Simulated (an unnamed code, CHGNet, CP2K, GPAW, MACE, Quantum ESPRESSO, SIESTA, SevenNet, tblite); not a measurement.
# SIESTA runs on random packing of Ge16S84 (at. %) (83 atoms)

How near does SIESTA come to plane waves for random packing of Ge16S84 (at. %) (83 atoms)?

Program: SIESTA 5.4.2. Level of theory: the method is named at each step. Results are calculated unless marked as measured.

### 1. Starting point

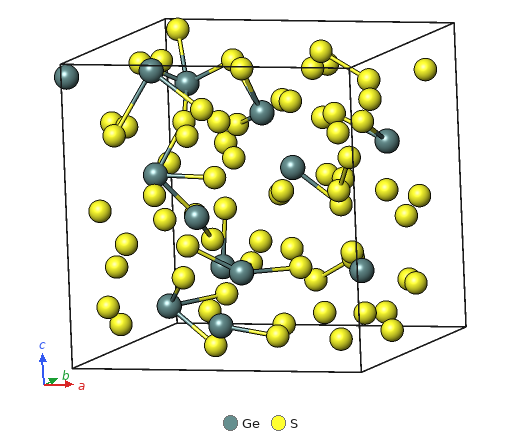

Start, viewed slightly off an axis; germanium teal, sulfur yellow. Bonds to atoms that aren't drawn are left out.

The cell holds 83 atoms: 13 Ge and 70 S. Its edges and angles: a = 12.944 Å, b = 12.944 Å, c = 12.944 Å, α = 90.0°, β = 90.0°, γ = 90.0°. 83 atoms (13 Ge, 70 S) packed at random in a cube at 2.44 g/cm³ and pushed apart as soft spheres; a start for melting by ab initio MD, not an equilibrated structure. Then every atom was moved at random, 0.03 Å r.m.s. a Cartesian component.

The yardstick, on the same geometry:

```
method                 : Kohn-Sham DFT, PBE, PAW, plane waves (unnamed code); cutoff 420 eV, Γ point, fermi-dirac smearing of 0.05 eV; PAW set soft_2
r.m.s. force component : 0.8084 eV/Å
longest force          : 3.012 eV/Å
pressure               : -6.789 GPa
SCF cycles             : 10
time                   : 28 s on 4 threads of Intel Xeon Platinum 8259CL at 2.50GHz (Skylake/Cascade Lake), shared host
CPU time               : 1.7 min
```

### 2. PBE, DZP, shift 0.01 Ry, mesh 300 Ry

Method: Kohn-Sham DFT, PBE, PseudoDojo 0.4.1 norm-conserving pseudopotentials (converted to PSML), numerical atomic orbitals (DZP), diagonalisation.

The .psml files are PseudoDojo norm-conserving potentials that we converted to this format, checked against plane waves on the same files for H, C, O, Si, Ge and Ca alone.

Input file input.fdf:

```
SystemLabel cell
NumberOfAtoms 83
NumberOfSpecies 2
%block ChemicalSpeciesLabel
  1 32 Ge
  2 16 S
%endblock ChemicalSpeciesLabel
LatticeConstant 1.0 Ang
%block LatticeVectors
  12.94450 0.00000 0.00000
  0.00000 12.94450 0.00000
  0.00000 0.00000 12.94450
%endblock LatticeVectors
PAO.BasisSize DZP
PAO.EnergyShift 0.01 Ry
XC.Functional GGA
XC.Authors PBE
MeshCutoff 300 Ry
%block kgrid_Monkhorst_Pack
  1 0 0 0.0
  0 1 0 0.0
  0 0 1 0.0
%endblock kgrid_Monkhorst_Pack
SolutionMethod diagon
OccupationFunction FD
ElectronicTemperature 580 K
SCF.Mixer.Method Pulay
SCF.Mixer.Weight 0.15
SCF.Mixer.History 8
SCF.Mix Hamiltonian
MaxSCFIterations 300
SCF.DM.Tolerance 1e-04
SCF.H.Tolerance 1.0e-3 eV
WriteForces T
Write.HirshfeldPop T
Write.VoronoiPop T
Write.DM F
Write.H F
XML.Write F
AtomicCoordinatesFormat Fractional
%block AtomicCoordinatesAndAtomicSpecies
  0.28153 0.08734 0.96950 1
  0.15948 0.74855 0.82765 1
  0.55773 0.11187 0.30523 1
  0.57144 0.59363 0.57912 1
  0.21429 0.35200 0.15525 1
  0.92901 0.23526 0.29890 1
  0.32140 0.35235 0.44852 1
  0.83156 0.78455 0.64114 1
  0.00406 0.04258 0.95174 1
  0.43807 0.68624 0.74377 1
  0.46410 0.15297 0.12334 1
  0.10970 0.55508 0.55487 1
  0.19544 0.92116 0.19982 1
  0.82037 0.96806 0.36842 2
  0.14896 0.04962 0.32829 2
  0.97709 0.67377 0.48019 2
  0.35574 0.19699 0.73893 2
  0.13761 0.22506 0.76247 2
  0.98438 0.58862 0.20609 2
  0.97347 0.03787 0.70080 2
  0.59221 0.50102 0.32685 2
  0.61061 0.41444 0.82957 2
  0.95137 0.84532 0.86866 2
  0.90235 0.44307 0.89438 2
  0.16293 0.03625 0.76198 2
  0.40182 0.72520 0.31526 2
  0.53256 0.56067 0.06827 2
  0.66559 0.74843 0.73504 2
  0.01181 0.44052 0.07895 2
  0.09841 0.84820 0.98969 2
  0.79444 0.51624 0.31571 2
  0.53949 0.85655 0.17055 2
  0.07687 0.15024 0.17956 2
  0.75008 0.93170 0.05582 2
  0.89370 0.14453 0.57490 2
  0.54090 0.97633 0.68686 2
  0.22756 0.69530 0.08837 2
  0.33093 0.72217 0.91042 2
  0.71723 0.63804 0.45270 2
  0.45784 0.06883 0.84705 2
  0.62297 0.32582 0.53426 2
  0.36698 0.47157 0.74559 2
  0.20619 0.39069 0.95635 2
  0.31221 0.51772 0.35093 2
  0.35034 0.52583 0.17129 2
  0.30575 0.57632 0.54550 2
  0.46690 0.32706 0.64979 2
  0.71428 0.24407 0.30553 2
  0.60217 0.87392 0.87796 2
  0.20089 0.66910 0.40843 2
  0.30391 0.81424 0.68444 2
  0.89722 0.76206 0.19148 2
  0.64345 0.62177 0.90268 2
  0.41227 0.01066 0.40651 2
  0.81516 0.60457 0.73232 2
  0.19878 0.59981 0.72448 2
[... 23 atom lines left out ...]
  0.00709 0.90347 0.35470 2
  0.11429 0.24421 0.37329 2
  0.75270 0.41112 0.99123 2
  0.69240 0.80159 0.25211 2
%endblock AtomicCoordinatesAndAtomicSpecies
```

Started as:

```bash
$ OMP_NUM_THREADS=1 mpirun -np 2 siesta < input.fdf > output.txt
```

Output:

```text
Version         : 5.4.2
reinit: System Name:
reinit: System Label: cell
initatom: Reading input for the pseudopotentials and atomic orbitals ----------
Species number:   1 Atomic number:   32 Label: Ge
Species number:   2 Atomic number:   16 Label: S
Ground state valence configuration (from tables):   4s02  4p02  4d00  4f00
Ground state valence configuration (from tables):   3s02  3p04  3d00  4f00
---- Processing specs for species: Ge
GGA--PBE XC_GGA_X_PBE--XC_GGA_C_PBE pb
Semicore shell(s) with 10 electrons included in the valence for Ge
---- Processing specs for species: S
GGA--PBE XC_GGA_X_PBE--XC_GGA_C_PBE pb
Semicore shell(s): 3d
Fallback to non-perturbative polarization scheme for Ge
Please see the manual if this is not desired in principle
Ge pseudopotential only contains V_ls up to l=2 -- lmxkb reset.
S pseudopotential only contains V_ls up to l=2 -- lmxkb reset.
Using PAO.SplitTailNorm
%block ChemicalSpeciesLabel
    1   32 Ge                      # Species index, atomic number, species label
    2   16 S                       # Species index, atomic number, species label
%endblock ChemicalSpeciesLabel
%block PAO.Basis                 # Define Basis set
Ge                    4                    # Species label, number of l-shells
 n=4   0   2                         # n, l, Nzeta
   5.264      3.748
   1.000      1.000
 n=4   1   2                         # n, l, Nzeta
   6.996      5.083
   1.000      1.000
 n=3   2   1                         # n, l, Nzeta
   2.782
   1.000
 n=4   2   1                         # n, l, Nzeta
   6.996
   1.000
S                     2                    # Species label, number of l-shells
 n=3   0   2                         # n, l, Nzeta
   4.449      3.085
   1.000      1.000
 n=3   1   2 P   1                   # n, l, Nzeta, Polarization, NzetaPol
   5.501      3.851
   1.000      1.000
%endblock PAO.Basis
coor:   Atomic-coordinates input format  =     Fractional
siesta: System type = bulk
initatomlists: Number of atoms, orbitals, and projectors:     83  1144  1494
siesta: ******************** Simulation parameters ****************************
Total number of electrons:   602.000000
Total ionic charge:   602.000000
 Kpoints in:            1 . Kpoints trimmed:            1
siesta: k-grid: Number of k-points = 1
siesta: k-points from Monkhorst-Pack grid
siesta: k-cutoff (effective) =     6.472 Ang
siesta: k-point supercell and displacements
siesta: k-grid:     1     0     0      0.000
siesta: k-grid:     0     1     0      0.000
siesta: k-grid:     0     0     1      0.000
                     ====================================
                        Single-point calculation
                     ====================================
outcell: Unit cell vectors (Ang):
       12.944500    0.000000    0.000000
        0.000000   12.944500    0.000000
        0.000000    0.000000   12.944500
outcell: Cell vector modules (Ang)   :   12.944500   12.944500   12.944500
outcell: Cell angles (23,13,12) (deg):     90.0000     90.0000     90.0000
outcell: Cell volume (Ang**3)        :   2168.9815
Gamma-point calculation with multiply-connected orbital pairs
Gamma-point calculation with multiply-connected orbital pairs
Folding of H and S implicitly performed
Folding of H and S implicitly performed
new_DM -- step:     1
Initializing Density Matrix...
Attempting to read DM from file... Failed...
DM filled with atomic data:
InitMesh: MESH = 144 x 144 x 144 = 2985984
InitMesh: Mesh cutoff (required, used) =   300.000   342.024 Ry
stepf: Fermi-Dirac step function
        iscf     Eharris(eV)        E_KS(eV)     FreeEng(eV)     dDmax    Ef(eV) dHmax(eV)
   scf:    1   -52416.211914   -52440.849903   -52441.265076  0.698581 -4.205512 13.818304
   scf:    2   -51703.731053   -52289.821735   -52290.395951  1.090297 -4.155382 28.307710
   scf:    3   -52434.763264   -52496.886168   -52497.456881  0.884209 -4.226971  6.644730
   scf:    4   -52483.306126   -52501.026675   -52501.588980  0.293221 -4.264479  4.877176
   scf:    5   -52498.502828   -52505.518945   -52506.088884  0.220901 -4.296089  3.371213
   scf:    6   -52502.212873   -52506.686316   -52507.313142  0.220759 -4.336145  4.296277
[...]
scf:   33   -52508.826672   -52508.826668   -52509.493739  0.000040 -4.549063  0.001112
   scf:   34   -52508.826680   -52508.826674   -52509.493739  0.000075 -4.549048  0.001724
   scf:   35   -52508.826657   -52508.826666   -52509.493739  0.000051 -4.549037  0.000819
SCF Convergence by DM+H criterion
max |DM_out - DM_in|         :     0.0000510799
max |H_out - H_in|      (eV) :     0.0008193500
SCF cycle converged after 35 iterations
Using DM_out to compute the final energy and forces
siesta: E_KS(eV) =           -52508.8267
siesta: E_KS - E_eggbox =    -52508.8267
siesta: Atomic forces (eV/Ang):
     1    1.072068    0.279483   -0.796375
     2   -0.280315    0.366410    0.172839
     3   -0.103379   -0.578516    0.961906
     4    0.230334    0.639451   -0.611459
     5    0.420870    0.616381   -0.782243
     6    0.074444   -0.334404   -1.296163
[...]
81   -0.115882    0.564790    1.403348
    82    0.417994   -0.557768   -0.857994
    83   -2.033937    0.783024   -1.593004
----------------------------------------
   Tot   -0.001383   -0.013758    0.013882
----------------------------------------
   Max    2.119623
   Res    0.734258    sqrt( Sum f_i^2 / 3N )
----------------------------------------
   Max    2.119623    constrained
Stress tensor Voigt[x,y,z,yz,xz,xy] (kbar):       86.01       68.00       74.46       -5.36        3.70       -3.36
(Free)E + p*V (eV/cell)   -52612.5898
Target enthalpy (eV/cell)   -52509.4937
siesta: Program's energy decomposition (eV):
siesta: Ebs     =     -8655.519528
siesta: Eions   =     69423.963211
siesta: Ena     =     13079.069069
siesta: Ekin    =     30889.146133
siesta: Enl     =    -13881.398598
siesta: DEna    =       402.591854
siesta: DUscf   =        14.769610
siesta: Ex      =    -12657.616931
siesta: Ec      =      -931.424592
siesta: Exc     =    -13589.041524
siesta: Eharris =    -52508.826657
siesta: Etot    =    -52508.826666
siesta: FreeEng =    -52509.493739
siesta: Final energy (eV):
siesta:  Band Struct. =   -8655.519528
siesta:       Kinetic =   30889.146133
siesta:       Hartree =   17036.533937
siesta:         Exch. =  -12657.616931
siesta:         Corr. =    -931.424592
siesta:   Exch.-corr. =  -13589.041524
siesta:  Ion-electron =  -62921.002988
siesta:       Ion-ion =  -23924.462224
siesta:         Total =  -52508.826666
siesta:         Fermi =      -4.549037
siesta: Stress tensor (static) (eV/Ang**3):
siesta:     0.053683   -0.002095    0.002309
siesta:    -0.002095    0.042439   -0.003343
siesta:     0.002309   -0.003343    0.046474
siesta: Cell volume =       2168.981459 Ang**3
siesta: Pressure (static):
siesta:                Solid            Molecule  Units
siesta:          -0.00051769         -0.00058956  Ry/Bohr**3
siesta:          -0.04753201         -0.05413085  eV/Ang**3
siesta:         -76.15468049        -86.72718240  kBar
    Orbital volume contribution        =          37.965582 eV
    (Free)E + p_basis*V_orbitals       =      -52471.528157 eV
    (Free)Eharris+ p_basis*V_orbitals  =      -52471.528148 eV
Hirshfeld Atomic Populations:
Atom #   charge [q] valence [e]  Species
     1     0.239046   13.760954  Ge
     2     0.153060   13.846940  Ge
     3     0.180520   13.819480  Ge
     4     0.217994   13.782006  Ge
     5     0.156285   13.843715  Ge
     6     0.239261   13.760739  Ge
[...]
14    -0.029370    6.029370  S
    15     0.036082    5.963918  S
    16    -0.107247    6.107247  S
    17    -0.019540    6.019540  S
    18     0.005798    5.994202  S
    19     0.031864    5.968136  S
[...]
--------------------
 Total    -0.000022
Voronoi Atomic Populations:
Atom #   charge [q] valence [e]  Species
[...]
11     0.174027   13.825973  Ge
    12     0.235472   13.764528  Ge
    13     0.248235   13.751765  Ge
[...]
81    -0.077784    6.077784  S
    82     0.049563    5.950437  S
    83     0.043197    5.956803  S
--------------------
 Total    -0.000022
```

Hardware: 2 MPI ranks of Intel Xeon Platinum 8259CL at 2.50GHz (Skylake/Cascade Lake), shared host.

Banners, paths, timers and routine set-up lines are dropped from the logs unmarked, and long logs keep their key lines alone; longer cuts are marked.

Compared with the plane-wave run:

| Property | Result |
| --- | --- |
| r.m.s. force component | 0.7343 eV/Å |
| r.m.s. difference of force components | 180 meV/Å |
| longest difference of force vectors | 639.4 meV/Å |
| force difference over r.m.s. force | 22.27 % |
| slope of forces against the reference's | 0.8877 |
| correlation of force components | 0.9773 |
| pressure | -7.615 GPa |
| pressure difference | -0.8262 GPa |

Length of the force difference by element (eV/Å):

| element | atoms | mean | most |
| --- | --- | --- | --- |
| Ge | 13 | 0.40 | 0.64 |
| S | 70 | 0.26 | 0.50 |

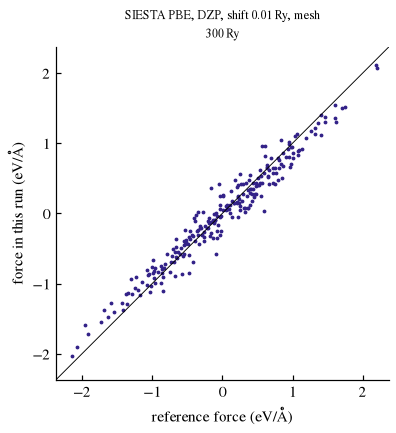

Force components against those of the reference; the line marks equality.

A closer look about S74, whose charge lies farthest from its element's mean: 9 atoms, nearest first, numbered in the order of the input, with positions taken from that point.

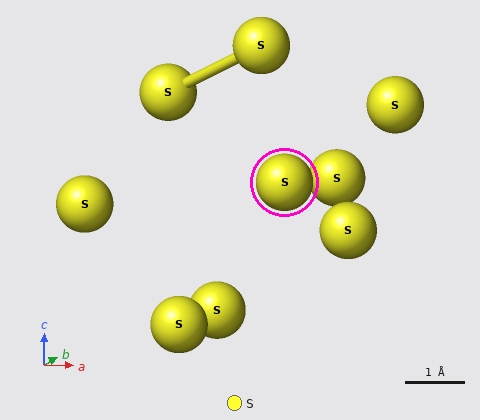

The atoms of the table, within 3.7 Å (arrows a, b, c point along x, y, z); some may hide others; the central atom is ringed.

| atom | x | y | z | distance (Å) | Hirshfeld charge (e) | Fx | Fy | Fz (eV/Å) |
| --- | --- | --- | --- | --- | --- | --- | --- | --- |
| S74 | 0.00 | 0.00 | 0.00 | 0.00 | 0.11 | 0.50 | -0.25 | 0.66 |
| S66 | 1.76 | -1.56 | -0.47 | 2.40 | 0.06 | 0.53 | 0.08 | 0.24 |
| S52 | 1.95 | 0.22 | 1.44 | 2.43 | -0.04 | 0.54 | -0.02 | 0.26 |
| S34 | 0.05 | 2.42 | -0.32 | 2.44 | 0.04 | 0.18 | 0.79 | -0.91 |
| S83 | -0.70 | 0.73 | 2.22 | 2.44 | 0.04 | -2.03 | 0.78 | -1.59 |
| S53 | -1.33 | -1.59 | -2.30 | 3.10 | -0.04 | -0.18 | -0.86 | 0.86 |
| S32 | -2.68 | 1.45 | 1.17 | 3.26 | -0.07 | 1.13 | -1.16 | 2.07 |
| S49 | -1.87 | 1.67 | -2.62 | 3.63 | -0.06 | 0.15 | -0.25 | -1.48 |
| S27 | -2.77 | -2.38 | -0.16 | 3.66 | -0.07 | -0.31 | 0.50 | -1.55 |

Forces lie 22 % from the reference's.

### 3. What came out

- force difference from the reference: SIESTA PBE, DZP, shift 0.01 Ry, mesh 300 Ry, 22 %

**Reading.** The PBE run in local orbitals differs by 22 % (SIESTA PBE, DZP, shift 0.01 Ry, mesh 300 Ry); basis, grid and potentials can all enter. SIESTA PBE, DZP, shift 0.01 Ry, mesh 300 Ry softens the forces by a factor of 0.89 while following their directions (correlation 0.977). The reference's pressure of -6.8 GPa belongs to a cell and atoms that aren't relaxed at this level. The electronic-structure runs sample only Γ, in a cell whose shortest periodic width is 13 Å, which is coarse for a cell with partly filled levels.

[Also dropped from logs without a mark: logging warnings of Python, and SIESTA's first energy breakdown and zero terms.]

[Logs are printed without paths, hosts, clocks, repeated set-up lines and the standing remarks that a program may print on its own settings, such as how far it seeks lower states.]

[Hosts, paths, dates, database ids (printed as entryN), source tags and the programs' standing remarks are cut or masked in the printed files.]

[This study's Quantum ESPRESSO runs used version 7.5.]
